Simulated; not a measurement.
# Ru: a trial structure relaxed, part 2 of 2

Aim: relax a trial structure of Ru and see where it ends.

DFT PBE, scalar-relativistic, plane waves, PAW.

## 4. Spin check on a coarse mesh

File input.yaml:

```yaml
crystal:
  lattice:
    - [-2.388073191, 2.388073191, 2.388073191]
    - [2.388073191, -2.388073191, 2.388073191]
    - [2.388073191, 2.388073191, -2.388073191]
  atoms:
    - { symbol: Ru, position: [0.0, 0.5, 0.5], spin: 1.0 }
    - { symbol: Ru, position: [0.5, 0.0, 0.5], spin: 1.0 }
    - { symbol: Ru, position: [0.5, 0.5, 0.0], spin: 1.0 }
basis:
  ecutwfc: 420
kpoints:
  mp_grid: { grid: [6, 6, 6] }
hamiltonian:
  xc: pbe
scf:
  occupations: { method: gaussian, width: 0.1 }
  lower_state_search: "off"
output:
  forces: true
  stress: true
  eigenvalues: true
  populations: true
magnetization:
  spin_polarized: true
```

On the command line:

```bash
$ dft run input.yaml --threads 1 --pin off --max-ram 2560MiB --backend cpu --events-out ev --progress --plain --runs-dir out
```

The program printed, shortened:

```text
[...]
SCF converged after 16 iterations
Magnetization: -0.0000 μB (24.0000 up, 24.0000 down)
Absolute magnetization: 0.0000 μB (∫|ρ↑−ρ↓|, with the PAW one-centre terms)
Spin contamination: 0.0000 ħ² per cell (⟨S²⟩ above its minimum at these occupations)
Per-site moments (μB) at R_I (Å): [(-9.902638281872012e-7, 0.9850801912875001), (-9.902638278929466e-7, 0.9850801912875001), (-9.902638282085613e-7, 0.9850801912875001)]
Free energy (F): -17631.071908 eV
[...]
E sigma→0 (E₀):  -17631.060054 eV
Entropy (-TS):   -0.023707 eV (-7.902 meV/atom)
Fermi energy:    16.601170 eV
[...]
--- Forces (eV/Å), atoms counted from 1 ---
  atom   1  Ru    -0.00000000    -0.00000000    -0.00000000
  atom   2  Ru     0.00000000    -0.00000000    -0.00000000
  atom   3  Ru     0.00000000     0.00000000     0.00000000
[...]
--- Stress (GPa, compression-positive) ---
       -0.030458      -0.000000       0.000000
        0.000000      -0.030458      -0.000000
       -0.000000      -0.000000      -0.030458
  P = ⅓ Tr σ = -0.0305 GPa (-0.305 kbar)
--- Band table (eV; the first three rows and the last of 32) ---
[...]
--- Löwdin populations: 3 sites ---
  site symbol       q [e]    m [muB]
     0     Ru     15.9371    -0.0000
     1     Ru     15.9371    -0.0000
     2     Ru     15.9371    -0.0000
  spilling = 0.003928 (of n_electrons = 48.000000)
```

Wall time 9.4 s (1 thread of Arm Neoverse N1, shared host); peak memory 0.31 GiB.

Site by site:

| atom | Löwdin electrons |
| --- | --- |
| Ru1 | 15.94 |
| Ru2 | 15.94 |
| Ru3 | 15.94 |

The Löwdin counts miss 0.19 of the 48 electrons, which the atomic orbitals do not span, so they are no charges.

The same cell is solved with trial moments on Ru. The largest site moment that stays is 0.00 μB and the cell's total 0.00 μB. The workflow keeps spin only above 0.25 μB on a site, so the next run goes without spin.

## 5. Full relaxation

The end of the coarse run is made exact in the group found at a tolerance of 0.06 Å and reduced to its primitive cell.

File input.yaml:

```yaml
crystal:
  lattice:
    - [-2.388073191, 2.388073191, 2.388073191]
    - [2.388073191, -2.388073191, 2.388073191]
    - [2.388073191, 2.388073191, -2.388073191]
  atoms:
    - { symbol: Ru, position: [0.0, 0.5, 0.5] }
    - { symbol: Ru, position: [0.5, 0.0, 0.5] }
    - { symbol: Ru, position: [0.5, 0.5, 0.0] }
basis:
  ecutwfc: 420
kpoints:
  mp_grid: { grid: [14, 14, 14] }
hamiltonian:
  xc: pbe
scf:
  occupations: { method: gaussian, width: 0.1 }
output:
  forces: true
  stress: true
  eigenvalues: true
  write_density: true
  write_potential: true
  elf: true
  volumetric_format: npy
relax:
  adjacent_minimum: "off"
  f_tol: 0.01
  max_steps: 80
  cell: { stress_tol: 0.05 }
```

On the command line:

```bash
$ dft run input.yaml --threads 1 --pin off --max-ram 2560MiB --backend cpu --events-out ev --progress --plain --runs-dir out
```

The program printed, shortened:

```text
Warning: RAYON_NUM_THREADS=1 ignored (pool sized by the plan → 1); use --threads N
[...]
[... 3 set-up lines as earlier in the session ...]
[...]
Crystal: 3 atoms, lattice volume = 54.476 Å³
Basis set: ecut = 420 eV, 1055 PW (Γ), exchange–correlation on 60×60×60 points (8 copies of the dense FFT grid, shifted against one another)
Bands: 29, of which v1, the nominal top of the filled ones, is band 24 counted from 1 (23 counted from 0)
[... 1 set-up line as earlier in the session ...]
Space group: Im-3m (ITA 229), of the structure as read, at distance tolerance 3.8e-5 Å
k-points: 104 of 2744
[...]
SCF iter   1: F=—  HF=-17631.085005 eV  |F-HF|=—  |Δ(HF+E_count)|=         —  Δρ=1.50e-2  dr2=2.61e-2  ethr=1.77e-3  ⟨swp⟩=5.0  Hψ=10704  notcnv=0
[...]
  atom   1  Ru     0.00000000    -0.00000000     0.00000000
  atom   2  Ru     0.00000000    -0.00000000     0.00000000
  atom   3  Ru     0.00000000    -0.00000000    -0.00000000
[...]
--- Stress (GPa, compression-positive) ---
        0.034699       0.000000       0.000000
        0.000000       0.034699       0.000000
        0.000000       0.000000       0.034699
  P = ⅓ Tr σ = 0.0347 GPa (0.347 kbar)
--- Band table (eV; the first three rows and the last of 104) ---
[...]
--- Relaxed structure (1 steps of the walk, 1 accepted, 1 SCFs on fresh bases) ---
  F+E_penalty+E_count = -17631.08388951 eV   max|allowed force component| = 1.386e-28 eV/Å   (the final SCF, on the basis selected at the relaxed cell)
  cell:  # Å, volume = 54.4757 Å³
    - [-2.388073191, 2.388073191, 2.388073191]
    - [2.388073191, -2.388073191, 2.388073191]
    - [2.388073191, 2.388073191, -2.388073191]
  atoms:
    - { symbol: Ru, position: [0.0, 0.49999999999999994, 0.49999999999999994] }
    - { symbol: Ru, position: [0.49999999999999994, 0.0, 0.49999999999999994] }
    - { symbol: Ru, position: [0.49999999999999994, 0.49999999999999994, 0.0] }
```

It took 32 s on 1 thread of Arm Neoverse N1, shared host; peak memory 0.4 GiB.

Step by step:

```csv
step,energy from step 1 (eV/cell),largest force component (eV/Å),pressure (GPa),volume (Å³)
1,0.0000,0.0000,0.03,54.48
2,0.0000,0.0000,0.03,54.48
```

Step 1 is the start. Step 2 repeats the geometry before it on a plane-wave basis chosen anew for that cell, so its energy need not be comparable with the rows above.

Lengths and angles in the start's conventional setting:

|  | before | after | change |
| --- | --- | --- | --- |
| a (Å) | 4.776 | 4.776 | 0.0 % |
| b (Å) | 4.776 | 4.776 | 0.0 % |
| c (Å) | 4.776 | 4.776 | 0.0 % |
| volume (Å³/atom) | 18.16 | 18.16 | 0.0 % |
| shortest distance (Å) | 2.388 | 2.388 | 0.0 % |
| space group (0.01 Å) | Im-3m | Im-3m | same |

Forces and stress were held to the start's 48 operations: a distortion of lower symmetry was not tested.

Axes a, b and c in the maps are those of this run's conventional cell (a, b, c = 4.776, 4.776, 4.776 Å).

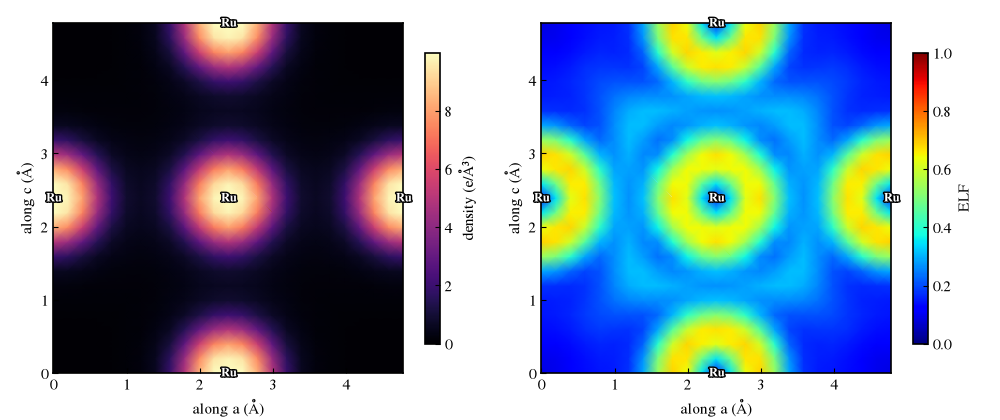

Density (left) and ELF (right) in a lattice plane of the grid's cell (edges 4.78 and 4.78 Å, at 0.000 of the third edge), which holds Ru. Only atoms in the plane are labelled. Both are smooth fields of the valence electrons: close to the nuclei they are not physical.

## 6. Summary of results

What follows sums up all 2 parts. Changes of volume or cell count from the first structure of part 1.

| quantity | value |
| --- | --- |
| symmetry at the end (tolerance 0.05 Å) | space group Im-3m (No. 229) |
| conventional cell | a = 4.776 Å, b = 4.776 Å, c = 4.776 Å, α = 90.00°, β = 90.00°, γ = 90.00° |
| volume | 18.16 Å³/atom |
| energy over the standard state | +1.67 eV/atom |
| gap on the mesh | none (metal) |

The space group Im-3m (No. 229) is kept, and the volume per atom shrinks by 11.2 % from the first guess. It lies above the element's standard state, so it is metastable at best. No finished test with a distortion of lower symmetry is shown, so the end may be a saddle point. Other magnetic orders were not searched.
